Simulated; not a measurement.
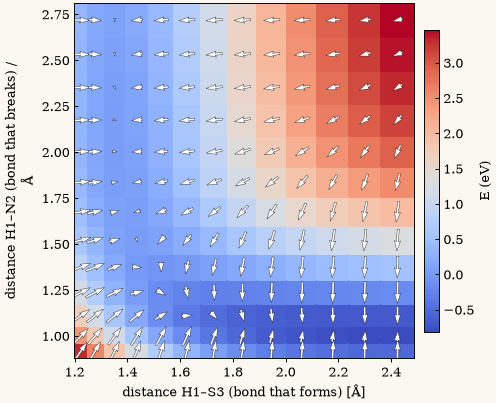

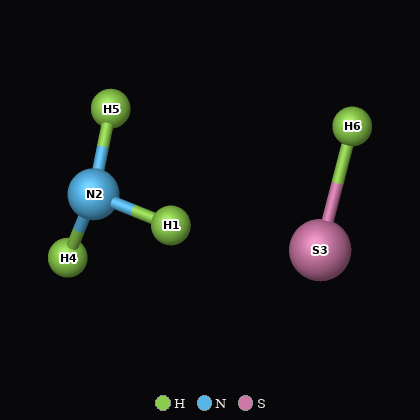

Energy landscape of the reacting system H4NS (fragments H₃N + HS where the first distance is long, H₂S + H₂N where the second is long), spin multiplicity 2. First axis: distance H1–S3 (bond that forms). Second axis: distance H1–N2 (bond that breaks). Relaxed at each point: all other coordinates. Grid: 13 × 13 points. Points are written as (first, second). Energies: eV, counted from a guessed transition structure relaxed with its forming and breaking bonds held. In part of the range the unrestricted reference is strongly spin-contaminated. All numbers below come from an electronic-structure code, UKS PBE0-D4/def2-SVP.

The picture shows one coloured cell a grid point, arrows along the force (downhill), their lengths compressed. The second picture is the structure at the lowest point.

Describe this landscape.

The lowest grid point is at (2.424 Å, 0.999 Å), −0.81 eV from a guessed transition structure relaxed with its forming and breaking bonds held. It lies in a valley that leaves the map towards separated partners. A higher local minimum lies near (1.352 Å, 2.174 Å) (0.85 eV above the lowest at that grid point). The highest grid point, (2.424 Å, 2.718 Å), lies 4.28 eV above the lowest.

The values on the grid:

```tsv
second ↓, first →	1.224	1.278	1.352	1.436	1.528	1.626	1.729	1.836	1.947	2.062	2.179	2.300	2.424
2.718	0.36	0.17	0.09	0.18	0.41	0.74	1.15	1.61	2.07	2.52	2.93	3.24	3.47
2.532	0.34	0.15	0.07	0.15	0.37	0.71	1.11	1.58	2.03	2.48	2.88	3.19	3.41
2.351	0.33	0.14	0.05	0.12	0.34	0.67	1.06	1.53	1.98	2.41	2.80	3.10	3.32
2.174	0.33	0.13	0.04	0.10	0.31	0.62	1.01	1.46	1.89	2.31	2.67	2.95	3.17
2.002	0.35	0.14	0.04	0.09	0.28	0.58	0.95	1.36	1.76	2.14	2.47	2.72	2.92
1.836	0.39	0.17	0.04	0.07	0.24	0.51	0.84	1.20	1.56	1.88	2.16	2.37	2.54
1.675	0.48	0.23	0.06	0.05	0.17	0.39	0.67	0.96	1.24	1.50	1.70	1.86	1.98
1.521	0.62	0.33	0.11	0.03	0.07	0.21	0.41	0.61	0.80	0.97	1.11	1.21	1.28
1.374	0.85	0.49	0.18	0.00	−0.05	−0.02	0.07	0.17	0.27	0.36	0.43	0.49	0.53
1.236	1.19	0.74	0.32	0.02	−0.16	−0.25	−0.28	−0.28	−0.26	−0.23	−0.21	−0.19	−0.17
1.110	1.69	1.16	0.60	0.16	−0.15	−0.36	−0.49	−0.57	−0.62	−0.65	−0.67	−0.68	−0.68
0.999	2.43	1.79	1.13	0.58	0.15	−0.17	−0.39	−0.54	−0.65	−0.72	−0.77	−0.80	−0.81
0.918	3.32	2.61	1.85	1.22	0.72	0.33	0.04	−0.16	−0.30	−0.40	−0.47	−0.51	−0.54
```

The input of one point:

```yaml
crystal:
  periodic: [false, false, false]
  atoms:
    - { symbol: H, position_ang: [0.887297, 0.447081, -0.324933] }
    - { symbol: "N", position_ang: [1.003926, -0.472556, 0.047446] }
    - { symbol: S, position_ang: [-1.498554, 0.693657, -0.675205] }
    - { symbol: H, position_ang: [0.652643, -1.168684, -0.605357] }
    - { symbol: H, position_ang: [0.521527, -0.572602, 0.936501] }
    - { symbol: H, position_ang: [-1.566839, 1.073204, 0.621551] }
magnetization:
  spin_polarized: true
  initial_magnetization: 1
basis:
  gaussian: { orbitals: def2-SVP }
hamiltonian:
  xc: pbe0
  dispersion: d4
output:
  forces: true
relax:
  f_tol: 0.02
  max_steps: 50
  escape_saddle: false
  constraints: [{ distance: [0, 2] }, { distance: [0, 1] }]
```

The whole map (169 points run) took 42 min on 1 thread of Arm Neoverse V1, with other jobs on the host.
